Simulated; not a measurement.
# Si on Rh(111): the work function

The potential energy of an electron, averaged over planes parallel to the surface, for a clean slab of Rh(111) and one with Si on its upper face (PBE). Zero is each slab's Fermi level.

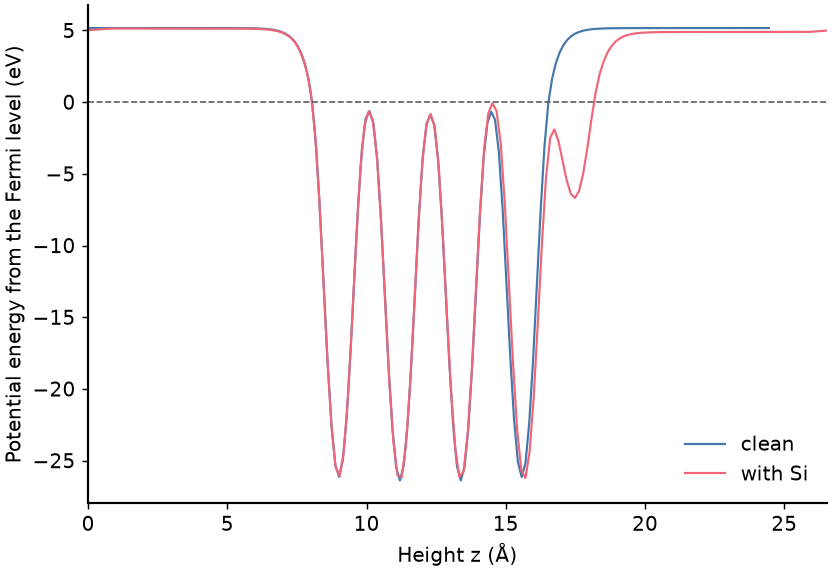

There is one Si atom to 12.5 Å² of surface. Si lowers the work function of the covered face from 5.17 to 4.89 eV; the bare lower face of the same slab stays at 5.13 eV. A drop means that the layer carries a dipole with its positive end outwards, of 0.02 e Å for each adsorbate. The slopes at the cell's edges are the counter-step of the dipole correction.

Unless a measurement is named, the values are calculated.

Run times and hardware (PBE, cutoff 420 eV), all on 4 threads of Arm Neoverse V1, shared host:

| run | formula | atoms | k-mesh | wall time |
| --- | --- | --- | --- | --- |
| relaxation of atoms | Rh | 4 | 12×12×1 | 9.7 s |
| relaxation of atoms and DOS | SiRh8 | 18 | 6×6×1 | 3.9 min |
